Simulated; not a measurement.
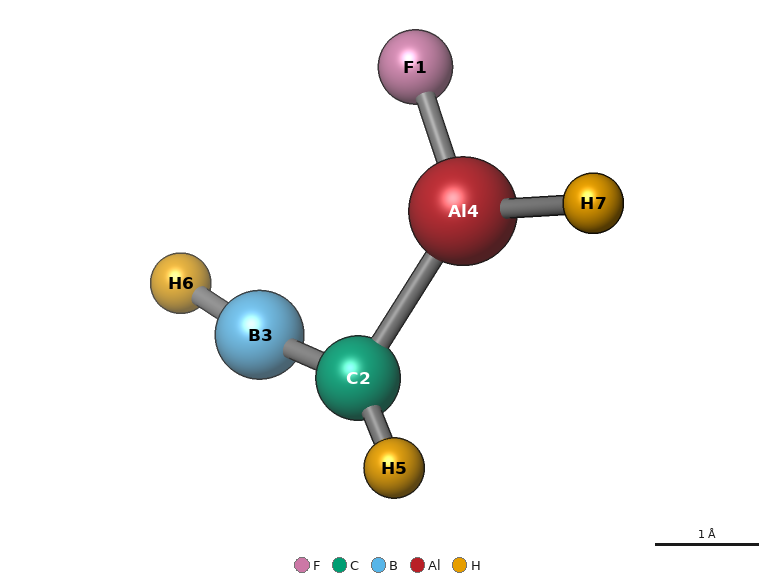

Orthographic view. Atoms fade into the background with distance from the viewer. The geometry was computed by an optimisation with PBE-D4/def2-SVP. No frequency run is at hand to confirm it as a minimum.

Write a Z-matrix (Å, degrees) in the order of the atom numbers, with these reference atoms: 2 to 1; 3 to 2, 1; 4 to 1, 3, 2; 5 to 2, 3, 4; 6 to 3, 4, 1; 7 to 4, 1, 3.

```
F  
C    1   3.124
B    2   1.375   1    73.5
Al   1   1.685   3    58.6   2     0.3
H    2   1.096   3   143.0   4  -179.7
H    3   1.195   4   125.7   1     0.3
H    4   1.589   1   118.0   3   179.8
```

Cost: the run behind this (7 atoms in its input) took 35 s on 2 threads of Arm Neoverse V2. The host was shared, and the program was a development build.
